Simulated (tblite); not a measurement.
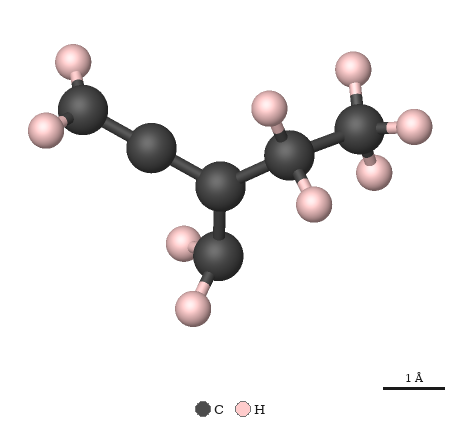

C$_{6}$H$_{9}$ (multiplicity 2), before the relaxation. The picture is a ball-and-stick view, seen at a tilt.

These are results of GFN2-xTB geometry optimisation, gas phase in tblite, not measurements.

```xyz
15

C     0.2735    1.5473   -1.0096
C     0.2180    0.4507   -0.0398
C     1.3864   -0.0380    0.3393
C     2.5468   -0.5230    0.6987
C    -0.9675   -0.1536    0.5673
C    -1.9303   -0.7699   -0.4279
H     1.0019    1.3611   -1.8180
H     0.5028    2.4992   -0.4723
H     2.9857   -0.0669    1.5519
H     2.8985   -1.3298    0.1216
H    -0.6706   -0.8447    1.3689
H    -1.5637    0.6451    1.0935
H    -2.1179   -0.1264   -1.3022
H    -2.9187   -0.8782    0.0786
H    -1.6493   -1.7647   -0.7720
```

Question: Where does the relaxation end?

Answer: The largest move after the best rigid fit is that of H8, 1.23 Å. By element the largest moves are H 1.23 Å, C 0.36 Å. Near-neighbour distances that change, for instance: C1–C2 1.465 → 1.377 Å, C2–C5 1.463 → 1.515 Å, C1–H8 1.117 → 1.074 Å, C5–H12 1.127 → 1.091 Å. Bond angles that change, for instance: H9–C4–H10 129.2° → 114.8°, C2–C1–H8 109.1° → 120.8°, C2–C1–H7 112.6° → 121.3°. Among other motions, groups turn about C2–C5 by about 25°. After 115 geometry steps the energy has fallen by 129.5 kJ/mol. The run took 0.55 s on 1 thread of Arm Neoverse V1, on a shared host.

The structure at the end:

```xyz
15

C     0.3314    1.6851   -0.8259
C     0.2982    0.5889    0.0071
C     1.3977   -0.1411    0.2891
C     2.4354   -0.8474    0.5786
C    -1.0182    0.1356    0.6041
C    -1.7347   -0.8175   -0.3506
H     1.2470    2.0087   -1.2857
H    -0.5600    2.2486   -1.0300
H     3.0784   -0.6241    1.4218
H     2.7380   -1.7062   -0.0090
H    -0.8389   -0.3686    1.5556
H    -1.6459    1.0089    0.7902
H    -1.9218   -0.3284   -1.3041
H    -2.6864   -1.1346    0.0703
H    -1.1246   -1.6997   -0.5334
```

After the run, drawn alike:

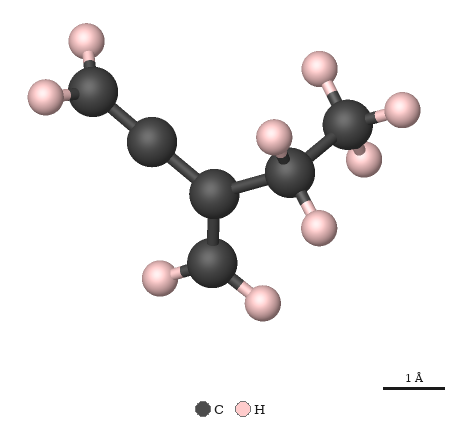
